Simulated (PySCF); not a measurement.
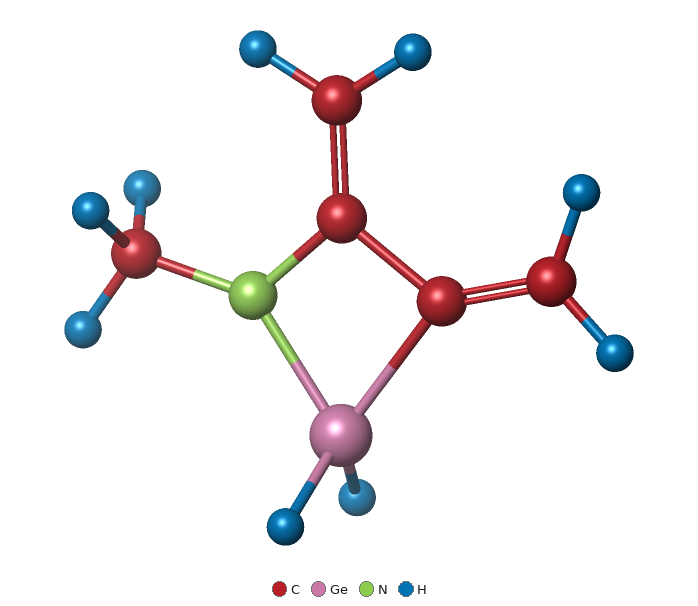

Computed geometry: GFN2-xTB optimisation. No frequency run is at hand to confirm it as a minimum. Method: B3LYP/def2-SVPD, gas phase (PySCF 2.14.0). Excitations: vertical, linear response.

What does the calculation give?

The species is C₅H₉GeN (`C=[C]1[GeH2][N](C)C1=C`).
- dipole moment: 1.47 D
- HOMO energy (Kohn–Sham orbital): −5.43 eV
- LUMO energy (Kohn–Sham orbital): −0.98 eV
- HOMO–LUMO gap: 4.44 eV
- mean static polarisability: 101.9 bohr³
- lowest vertical singlet excitation: 3.85 eV
- its oscillator strength: 0.000
- brightest of the 8 lowest singlets: 6.04 eV
- its oscillator strength: 0.06

The geometry is semi-empirical. Around Ge such bond lengths and angles can be off by a tenth of an ångström or more and by several degrees, and values that hang on the shape move with them.

Time and hardware: the TDDFT B3LYP/def2-SVPD run behind this (16 atoms in its input) needed 87 s on one thread of Arm Neoverse N1, with a peak memory of 1 GiB. The host was shared with other jobs, which can slow a run.
